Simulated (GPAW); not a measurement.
# Nb2COS MXene monolayer: dipole along the normal against field, fitted and tested on a withheld row

System: Nb2COS MXene monolayer, 1 S, 2 Nb, 1 C and 1 O in the cell. Cell as run: a = 3.182, b = 3.182, c = 21.181 Å, angles 90.0, 90.0, 120.0°, 5 atoms. From the study “Nb2COS MXene monolayer in an electric field”.

Method: GPAW, PAW setups; layer in a repeated cell with vacuum, relaxation of atoms and in-plane cell; induced dipole against applied field (GPAW 26.7.0). Settings shared by all rows: cutoff 500 eV. The relaxation of atoms and cell ran in a fully periodic cell without the dipole layer, so the atoms of this polar layer felt a small spurious field. The layer's cell and atoms come from the relaxation; spin-orbit coupling and temperature are left out.

Computed values, one withheld:

```tsv
field (V/Å)	dipole along the normal (e·Å)
-0.2	-0.0692
-0.1	-0.0371
-0.05	-0.0210
0	-0.0055
0.05	0.0113
0.1	?
0.2	0.0596
0.3	0.0919
```

Fit the rows given and predict the dipole along the normal at field = 0.1 V/Å.

**Law.** In a weak field the induced dipole is proportional to the field, so the points should lie on a straight line whose intercept is the permanent dipole. In symbols, p = c0 + c1 F, with dipole along the normal in e·Å.

**Fit.** Least squares on 7 rows: the means are 0.0285714 for F and 0.00428571 for the value; the sums about the means are Sxx = 0.179286 and Sxy = 0.0577979. So c1 = Sxy/Sxx = 0.322378 and c0 = 0.00428571 − c1 × 0.0285714 = -0.0049251.

```tsv
field (V/Å)	computed	fit	computed − fit
-0.2	-0.0692	-0.06940	0.00020
-0.1	-0.0371	-0.03716	0.00006
-0.05	-0.0210	-0.02104	0.00004
0	-0.0055	-0.00493	-0.00057
0.05	0.0113	0.01119	0.00011
0.2	0.0596	0.05955	0.00005
0.3	0.0919	0.09179	0.00011
```

The slope, 0.322 e Å²/V, is the response of the cell; times 14.40 eV Å it is a polarisability volume α of 4.64 Å³. Over the cell's area of 8.769 Å², 4πα/A = 6.65 Å, which in a slab model is d (1 − 1/ε).

**Prediction.** At field = 0.1 V/Å the law predicts 0.02731 e·Å. The computed value is 0.0274 e·Å, 0.00009 above the prediction (0.3 % of it). The row lies between fitted rows, so this is an interpolation. The miss is smaller than the rms residual of the fit, 0.00024.

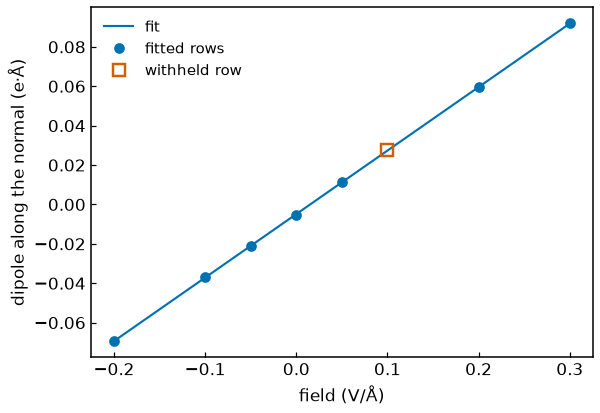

The rows, the fitted law and the withheld row.

Measured cost of this study's runs, whether or not they are used above (GPAW, whole script, PBE, Nb2CSO, 5 atoms, k-mesh 12×12, cutoff 500 eV): 8 runs, 64 s to 2.9 min each, on 1 thread of Intel Xeon Platinum 8581C at 2.10GHz (Emerald Rapids), shared host.

[Logs are printed without paths, hosts, clocks, repeated set-up lines and the standing remarks that a program may print on its own settings, such as how far it seeks lower states.]

[Hosts, paths, dates, database ids (printed as entryN), source tags and the programs' standing remarks are cut or masked in the printed files.]
